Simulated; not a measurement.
**SiH$_{4}$···CF$_{3}$ (doublet): density, localisation and related maps**

Input file:

```
crystal:
  periodic: [false, false, false]
  atoms:
    - { symbol: Si, position_ang: [0.010713, 0.013798, -0.254112] }
    - { symbol: H, position_ang: [0.023803, 0.03128, 1.221256] }
    - { symbol: H, position_ang: [1.412405, 0.006905, -0.76478] }
    - { symbol: H, position_ang: [-0.699133, 1.224691, -0.759457] }
    - { symbol: H, position_ang: [-0.697691, -1.212345, -0.723166] }
    - { symbol: C, position_ang: [-0.027416, -0.036267, 3.5339] }
    - { symbol: F, position_ang: [-0.684336, -1.062983, 4.044965] }
    - { symbol: F, position_ang: [1.248528, -0.072338, 3.875314] }
    - { symbol: F, position_ang: [-0.585473, 1.107159, 3.889479] }
magnetization:
  spin_polarized: true
  initial_magnetization: 1
basis:
  gaussian: { orbitals: def2-SVP }
hamiltonian:
  xc: r2scan
relax:
  f_tol: 0.03
  max_steps: 50
output:
  orbitals: {}
```

Launched as:

```sh
dft run input.yaml --threads 4 --pin off --max-ram 5120MiB --backend cpu --events-out ev --progress --plain --runs-dir out
```

The fields are those of the run's last geometry, not of the input's.

All numbers below come from UKS r2SCAN/def2-SVP.

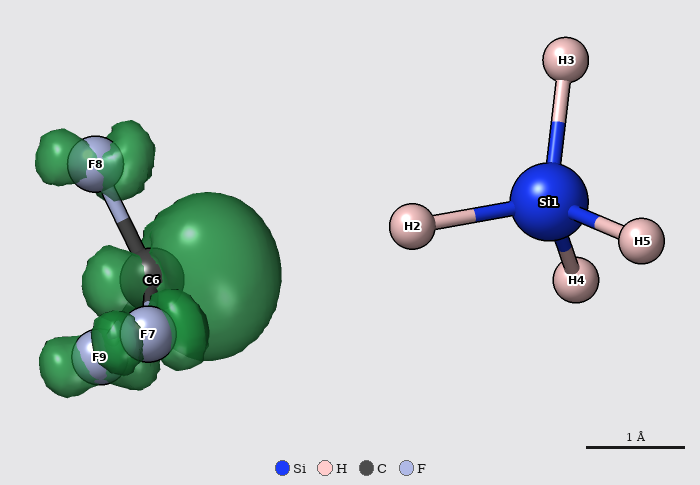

Figure 1. Isosurface of the spin density at +0.06 e/Å³ (green), seen at an oblique angle.

> Describe the spin distribution.

The unpaired spin (1 electron) lies mostly on C6 (about 0.7), F9 (about 0.1), F8 (about 0.1) and F7 (about 0.1), in electrons by Hirshfeld's partition.

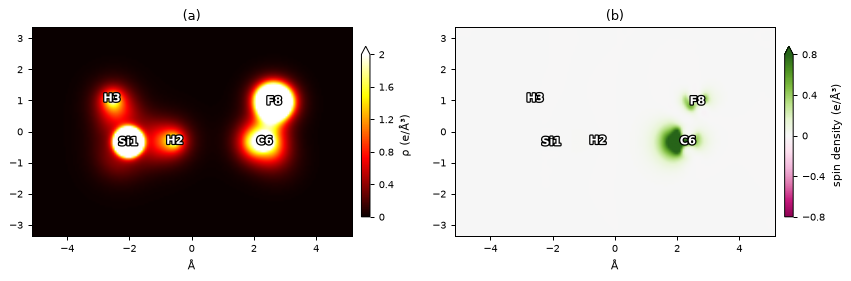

Figure 2. (a) electron density; (b) spin density on the plane of atoms H2, Si1 and H3.

> What do the fields say about this system?

The plane passes through Si, H, C and F nuclei. C6···H2 (2.89 Å): the density falls to about 0.04 e/Å³ on the way: a weak contact between the two molecules. C–F (1.32 Å): ρ is about 2.5 e/Å³ halfway. Si–H (1.49 Å): ρ is about 0.76 e/Å³ halfway.

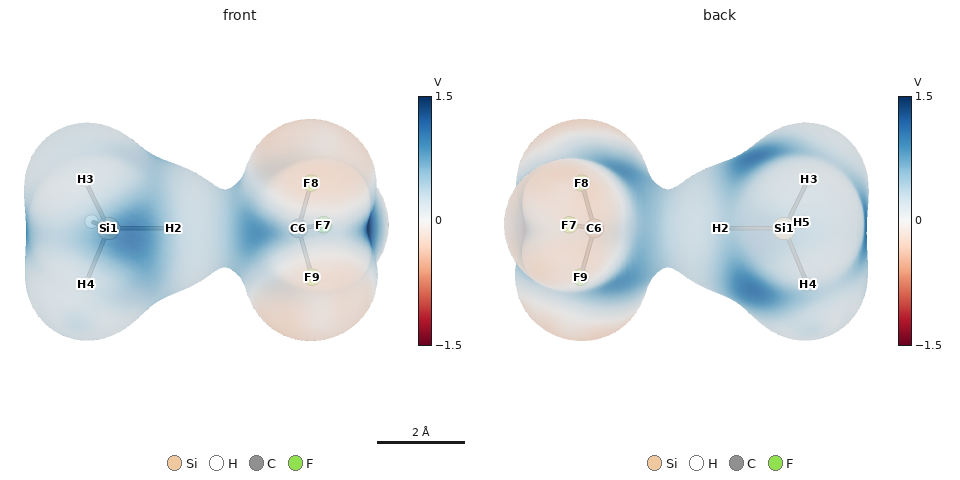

Figure 3. The molecular electrostatic potential painted on the density surface at 0.002 e/bohr³, seen from the front and from behind; the colour scale runs from red (negative) to blue (positive).

> Where is the surface potential most negative and most positive?

The most negative region (about −0.2 V) lies over F7, F8 and F9, the most positive (about +1.3 V, or +30 kcal/mol for a unit charge) over C6.

The r2SCAN/def2-SVP relaxation behind this (9 atoms in its input) needed 13 s (wall time) on 4 threads of Arm Neoverse V1, with a peak memory of 0.21 GiB. The host was shared with other jobs. The program was a development build.
